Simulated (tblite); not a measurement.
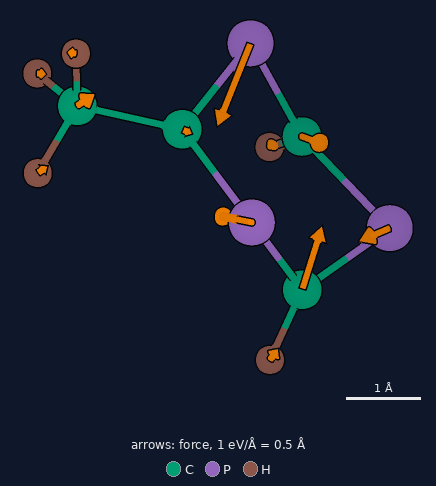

Starting geometry of C4H5P3 with the computed forces as orange arrows. A ball-and-stick model, seen from a free direction.

Computed with tblite 0.8.0, GFN2-xTB geometry optimisation, gas phase. 

> What follows when this structure is relaxed?

It isn't relaxed: the largest force vector, on a P atom, is 2.56 eV/Å. The final displacements follow the starting forces only in part (cosine between the two patterns 0.43). After 45 geometry steps the energy has fallen by 475.0 kJ/mol. The largest moves after the best rigid fit, 1.08 Å, are those of H atoms. By element the largest moves are H 1.08 Å, P 0.94 Å, C 0.40 Å. Near-neighbour distances that change, for instance: C–P 1.841 → 1.728 Å, C–P 1.853 → 1.743 Å, C–H 1.096 → 1.090 Å. Bond angles that change, for instance: P–C–P 119.5° → 135.0°, P–C–P 119.7° → 135.0°, P–C–P 118.9° → 131.8°. Among other motions, torsion angles change about C–P by about 70°, C–P by about 70°, C–P by about 70°.
